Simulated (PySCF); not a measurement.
GaH2(iPr) (C₃H₉Ga).

PySCF calculation, PBE/def2-SVP, gas phase; geometry: GFN2-xTB. No frequency check shows the geometry to be a minimum. GFN2-xTB bond lengths at metals and heavier atoms can be off by up to 0.1 Å and shapes distorted, which carries into these values.

Input

```python
import numpy as np
from pyscf import gto, scf, dft
from pyscf.scf import atom_ks, atom_hf
from scipy.linalg import block_diag

def solve(mol, dm0=None, hcore=None):
    mf = (dft.UKS if mol.spin else dft.RKS)(mol, xc='pbe')
    mf.grids.level = 3
    mf = mf.density_fit(auxbasis='def2-universal-jkfit')
    mf.conv_tol, mf.max_cycle = 1e-8, 80
    if hcore is not None:
        mf.get_hcore = lambda *args: hcore
    mf.kernel(dm0)
    if not mf.converged:
        mf = mf.newton().run(mf.mo_coeff, mf.mo_occ, max_cycle=30)
    assert mf.converged, 'SCF not converged'
    return mf

mol = gto.M(atom='''
Ga    -1.05523     0.00578     0.01662
H     -2.30098     0.22607    -0.95350
H     -1.48642    -0.24979     1.52822
C      0.94534     0.01379    -0.46463
C      1.57181    -1.26734     0.10016
C      1.62344     1.24124     0.15838
H      1.10332     0.04054    -1.55212
H      1.19105    -2.14734    -0.42387
H      1.32620    -1.36805     1.16160
H      2.65874    -1.24980     0.00452
H      2.70380     1.20900     0.00555
H      1.23880     2.16309    -0.28364
H      1.43411     1.27102     1.23457
''', basis='def2-svp', charge=0, spin=0, verbose=4)
mf = solve(mol)
out = dict(e0=mf.e_tot, dm0=mf.make_rdm1(), c=mf.mo_coeff, occ=mf.mo_occ, eps=mf.mo_energy)
for name, dq, spin in [('cation', 1, 1), ('anion', -1, 1)]:
    ion = mol.copy().set(charge=mol.charge + dq, spin=spin).build()
    mi = solve(ion)
    if spin and dq > 0 and mol.nao < 130:
        c, _, stable, _ = mi.stability(return_status=True)
        if not stable:
            mi = solve(ion, mi.make_rdm1(c, mi.mo_occ))
    print(name, 'vertical energy change / eV', (mi.e_tot - mf.e_tot) * 27.211386)
    out.update({'e_' + name: mi.e_tot, 'dm_' + name: mi.make_rdm1(), 's2_' + name: mi.spin_square()[0], 'eps_' + name: mi.mo_energy, 'occ_' + name: mi.mo_occ})
# spherically averaged free atoms, for the promolecule
atm = atom_ks.get_atm_nrks(mol, xc='pbe')
pro = block_diag(*[(atm[a[0]][2] * atm[a[0]][3]) @ atm[a[0]][2].T for a in mol._atom])
np.savez('result.npz', pro=pro, **out)
```

Launched as:

```sh
OMP_NUM_THREADS=1 python input.py
```

The run took 3.4 min on 1 thread of Intel(R) Xeon(R) 6975P-C (Granite Rapids) (shared host), peak memory 0.65 GiB.

Partitions, critical points and surface values were worked out afterwards from this run's density.

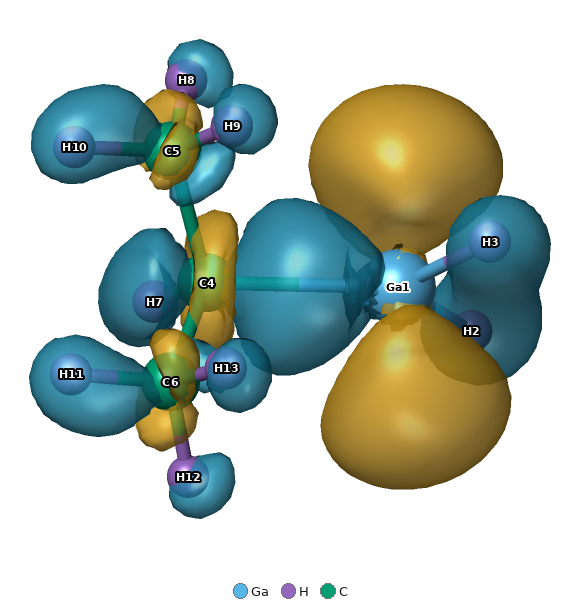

Dual descriptor f⁺ − f⁻ at ±0.02 e/Å³ (yellow positive, teal negative).

**Which atoms come out as electrophilic, and which as nucleophilic?**

Electrophilic (positive): Ga1 (+0.36). Nucleophilic (negative): C4 (−0.11). f⁻ (Hirshfeld-condensed) is largest on Ga1 (0.22) and C4 (0.12); the vertical ionisation energy is 9.03 eV. f⁺ (Hirshfeld-condensed) is largest on Ga1 (0.58); the vertical electron affinity is −0.21 eV (the stability of the anion's solution wasn't checked; negative, but this basis has no diffuse functions, so it doesn't show that the anion is unbound).
